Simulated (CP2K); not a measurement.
**AlNH2Cl2 (SMILES [NH2][Al]([Cl])[Cl]) at AM1**

Aim: the vertical ionisation energy of AlNH2Cl2 at AM1, from 2 runs. 

The results are computed with CP2K 2026.2.

1 further run of the same task is left out (it didn't finish).

## (1) The system as given

The species is AlNH2Cl2 (6 atoms), meant as a singlet with charge 0. SMILES: `[NH2][Al]([Cl])[Cl]`. The coordinates come from a PBE0-D4/def2-TZVP relaxation.

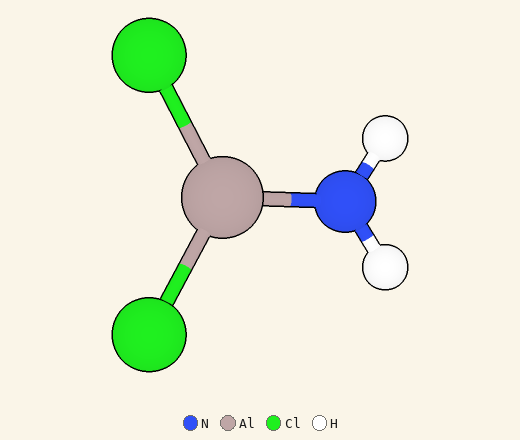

The structure, seen from a chosen angle (nitrogen blue, aluminium light grey, chlorine green, hydrogen white).

## (2) Energy and gradient at AM1

gas.inp reads:

```
&GLOBAL
  PROJECT_NAME gas
  RUN_TYPE ENERGY_FORCE
  PRINT_LEVEL MEDIUM
&END GLOBAL
&FORCE_EVAL
  METHOD Quickstep
  &DFT
    &QS
      METHOD AM1
      EPS_DEFAULT 1.0E-10
      &SE
        &COULOMB
          CUTOFF [angstrom] 50
          RC_RANGE [angstrom] 0
        &END COULOMB
        &EXCHANGE
          CUTOFF [angstrom] 50
          RC_RANGE [angstrom] 0
        &END EXCHANGE
      &END SE
    &END QS
    &POISSON
      PERIODIC NONE
      POISSON_SOLVER ANALYTIC
    &END POISSON
    &SCF
      SCF_GUESS ATOMIC
      EPS_SCF 1.0E-07
      MAX_SCF 80
      ADDED_MOS 8
      &DIAGONALIZATION
        ALGORITHM STANDARD
      &END DIAGONALIZATION
      &MIXING
        METHOD DIRECT_P_MIXING
        ALPHA 0.4
      &END MIXING
    &END SCF
    &PRINT
      &MOMENTS
        PERIODIC F
        REFERENCE COM
        MAX_MOMENT 1
      &END MOMENTS
      &MO ON
        ENERGIES T
        OCCUPATION_NUMBERS T
        NDIGITS 6
        &EACH
          QS_SCF 0
        &END EACH
        ADD_LAST NUMERIC
      &END MO
      &HIRSHFELD OFF
      &END HIRSHFELD
    &END PRINT
  &END DFT
  &SUBSYS
    &CELL
      ABC 12.6 13.7 12.4
      PERIODIC NONE
    &END CELL
    &COORD
      UNIT bohr
      N     -0.2849707     1.8999306    -0.1681856
      Al     0.2201531    -1.3517211     0.0920297
      Cl     2.9600670    -2.7293314     2.5564215
      Cl    -1.9167492    -3.8561751    -2.0620691
      H      0.6744433     3.2178256     0.8114484
      H     -1.5731970     2.6983399    -1.3171391
    &END COORD
    &TOPOLOGY
      &CENTER_COORDINATES
      &END CENTER_COORDINATES
    &END TOPOLOGY
  &END SUBSYS
  &PRINT
    &FORCES ON
    &END FORCES
  &END PRINT
&END FORCE_EVAL
```

On the command line:

```sh
$ OMP_NUM_THREADS=1 cp2k.psmp -i gas.inp > gas.out 2>&1
```

The log of the run:

```text
CP2K| version string:                                       CP2K version 2026.2
[...]
 GLOBAL| Method name                                                        CP2K
[...]
 GLOBAL| Run type                                                   ENERGY_FORCE
[...]
 *** WARNING in qs_environment.F:2210 :: More added MOs requested than     ***
 *** available. The full set of unoccupied MOs will be used. Use           ***
 *** 'ADDED_MOS -1' to always use all available MOs and to get rid of this ***
[...]
                             - Atoms:                                          6
[...]
                             - Spherical basis functions:                     18
[...]
 Number of electrons:                                                         24
[...]
     1 P_Mix/Diag. 0.40E+00    0.0     0.58443677       -34.3203142931 -3.43E+01
[...]
    19 DIIS/Diag.  0.23E-07    0.0     0.00000003       -38.0781314904 -7.11E-14
  *** SCF run converged in    19 steps ***
  Core-core repulsion energy [eV]:                           1077.00030378850192
  Core Hamiltonian energy [eV]:                             -1708.45282843831251
  Two-electron integral energy [eV]:                         -809.41225574988550
  Electronic energy [eV]:                                   -2113.15895631325475
  Total energy [eV]:                                        -1036.15865252475328
  Atomic reference energy [eV]:                              1031.39839308843875
  Heat of formation [kcal/mol]:                              -109.77419912076881
[...]
 SE_DIPOLE| Moment [Debye]          0.45523765      -2.93117957       0.23413397
 SE_DIPOLE| Derivative [a.u.]       0.00000000       0.00000000       0.00000000
 ENERGY| Total FORCE_EVAL ( QS ) energy [hartree]            -38.078131490365266
 FORCES| Atomic forces [hartree/bohr]
 FORCES|   Atom     x               y               z               |f|
 FORCES|      1  6.94711702E-03 -4.47452299E-02  3.57939613E-03   4.54225727E-02
 FORCES|      2 -7.77863857E-03  5.01007983E-02 -4.00964781E-03   5.08593598E-02
 FORCES|      3 -1.25801743E-02  7.73877700E-03 -1.12227041E-02   1.85498933E-02
 FORCES|      4  9.38296834E-03  1.28082176E-02  9.57670977E-03   1.85419498E-02
 FORCES|      5 -7.42649794E-03 -1.51306749E-02 -7.90249350E-03   1.86155741E-02
 FORCES|      6  1.14552255E-02 -1.07718880E-02  9.97873953E-03   1.86233994E-02
 FORCES| Sum     1.59594560E-16 -1.17961196E-16 -5.68989300E-16
 FORCES| Total atomic force                                       6.02606083E-16
[...]
```

Run time: 1.1 s. Hardware: 1 thread of Intel Xeon Platinum 8375C at 2.90GHz (Ice Lake), shared host; peak memory 0.19 GiB.

## (3) The doublet cation at the same level

run.inp reads:

```
&GLOBAL
  PROJECT run
  RUN_TYPE ENERGY_FORCE
  PRINT_LEVEL MEDIUM
&END GLOBAL

&FORCE_EVAL
  METHOD QUICKSTEP
  &DFT
    CHARGE 1
    MULTIPLICITY 2
    UKS T
    &QS
      METHOD AM1
      EPS_DEFAULT 1.0E-10
      &SE
        &COULOMB
          CUTOFF [angstrom] 50
          RC_RANGE [angstrom] 0
        &END COULOMB
        &EXCHANGE
          CUTOFF [angstrom] 50
          RC_RANGE [angstrom] 0
        &END EXCHANGE
      &END SE
    &END QS
    &POISSON
      PERIODIC NONE
      POISSON_SOLVER ANALYTIC
    &END POISSON
    &SCF
      SCF_GUESS ATOMIC
      EPS_SCF 1.0E-07
      MAX_SCF 50
      &OT
        MINIMIZER DIIS
        PRECONDITIONER FULL_SINGLE_INVERSE
      &END OT
      &OUTER_SCF
        EPS_SCF 1.0E-07
        MAX_SCF 8
      &END OUTER_SCF
    &END SCF
    &PRINT
      &MOMENTS
        PERIODIC F
        REFERENCE COM
        MAX_MOMENT 1
      &END MOMENTS
      &MO_CUBES
        NLUMO 3
        NHOMO -1
        WRITE_CUBE F
      &END MO_CUBES
      &HIRSHFELD OFF
      &END HIRSHFELD
    &END PRINT
  &END DFT
  &SUBSYS
    &CELL
      ABC 12.6 13.7 12.4
      PERIODIC NONE
    &END CELL
    &COORD
      UNIT bohr
      N     -0.2849707     1.8999306    -0.1681856
      Al     0.2201531    -1.3517211     0.0920297
      Cl     2.9600670    -2.7293314     2.5564215
      Cl    -1.9167492    -3.8561751    -2.0620691
      H      0.6744433     3.2178256     0.8114484
      H     -1.5731970     2.6983399    -1.3171391
    &END COORD
    &TOPOLOGY
      &CENTER_COORDINATES
      &END CENTER_COORDINATES
    &END TOPOLOGY
  &END SUBSYS
  &PRINT
    &FORCES ON
    &END FORCES
  &END PRINT
&END FORCE_EVAL
```

On the command line:

```sh
$ OMP_NUM_THREADS=1 cp2k.psmp -i run.inp > run.out 2>&1
```

The log of the run:

```text
CP2K| version string:                                       CP2K version 2026.2
[...]
 GLOBAL| Method name                                                        CP2K
[...]
 GLOBAL| Run type                                                   ENERGY_FORCE
[...]
                             - Atoms:                                          6
[...]
                             - Spherical basis functions:                     18
[...]
 Number of electrons:                                                         12
[...]
     1 OT DIIS     0.80E-01    0.0     0.21749904       -34.5677448456 -3.46E+01
[...]
    20 OT DIIS     0.80E-01    0.0     0.00000007       -37.7216477469 -5.58E-12
  *** SCF run converged in    20 steps ***
  Core-core repulsion energy [eV]:                           1077.00030378850192
  Core Hamiltonian energy [eV]:                             -1654.88913026953765
  Two-electron integral energy [eV]:                         -897.13882012413626
  Electronic energy [eV]:                                   -2103.45854033160595
  Total energy [eV]:                                        -1026.45823654310402
  Atomic reference energy [eV]:                              1031.39839308843875
  Heat of formation [kcal/mol]:                               113.92272533683905
[...]
 SE_DIPOLE| Moment [Debye]          1.41677036      -9.12101591       0.72930113
 SE_DIPOLE| Derivative [a.u.]       0.00000000       0.00000000       0.00000000
 *** WARNING in qs_scf_post_se.F:140 :: Printing of MO cube files not ***
 *** implemented for Semi-Empirical method.                           ***
 ENERGY| Total FORCE_EVAL ( QS ) energy [hartree]            -37.721647746916055
 FORCES| Atomic forces [hartree/bohr]
 FORCES|   Atom     x               y               z               |f|
 FORCES|      1 -1.34765582E-03  8.64411189E-03 -6.92395645E-04   8.77589074E-03
 FORCES|      2  7.81099449E-03 -5.02502506E-02  4.01966796E-03   5.10123225E-02
 FORCES|      3 -2.23472099E-02  1.69013556E-02 -1.97320746E-02   3.42696422E-02
 FORCES|      4  1.57250347E-02  2.56931787E-02  1.63231820E-02   3.42616756E-02
 FORCES|      5  8.66663929E-04 -3.09700563E-04  7.86543544E-04   1.21064923E-03
 FORCES|      6 -7.07827390E-04 -6.78694953E-04 -7.04923248E-04   1.20770992E-03
 FORCES| Sum    -5.55111512E-17 -7.35522754E-16 -3.12250226E-17
 FORCES| Total atomic force                                       7.38275160E-16
[...]
```

It took 2.3 s on 1 thread of Intel Xeon Platinum 8375C at 2.90GHz (Ice Lake), shared host; peak memory 0.18 GiB.

## (4) Outcome

At AM1:

| quantity | value |
| --- | --- |
| singlet AlNH2Cl2: total energy | -38.07813 Eh |
| singlet AlNH2Cl2: dipole moment | 2.98 D |
| singlet AlNH2Cl2: HOMO energy | -10.68 eV |
| singlet AlNH2Cl2: LUMO energy | -0.69 eV |
| singlet AlNH2Cl2: HOMO–LUMO gap | 9.99 eV |
| singlet AlNH2Cl2: heat of formation at this unrelaxed shape | -109.8 kcal/mol |
| singlet AlNH2Cl2: largest force on an atom | 2.615 eV/Å |
| doublet cation: total energy | -37.72165 Eh |
| doublet cation: heat of formation at this unrelaxed shape | 113.9 kcal/mol |
| doublet cation: largest force on an atom | 2.623 eV/Å |
| vertical ionisation energy (to the doublet cation) | 9.700 eV |

What this shows: Removing an electron at fixed nuclei costs 9.70 eV (936 kJ/mol). The largest force (singlet AlNH2Cl2) is 2.62 eV/Å: the shape isn't a stationary point for this species at this level.
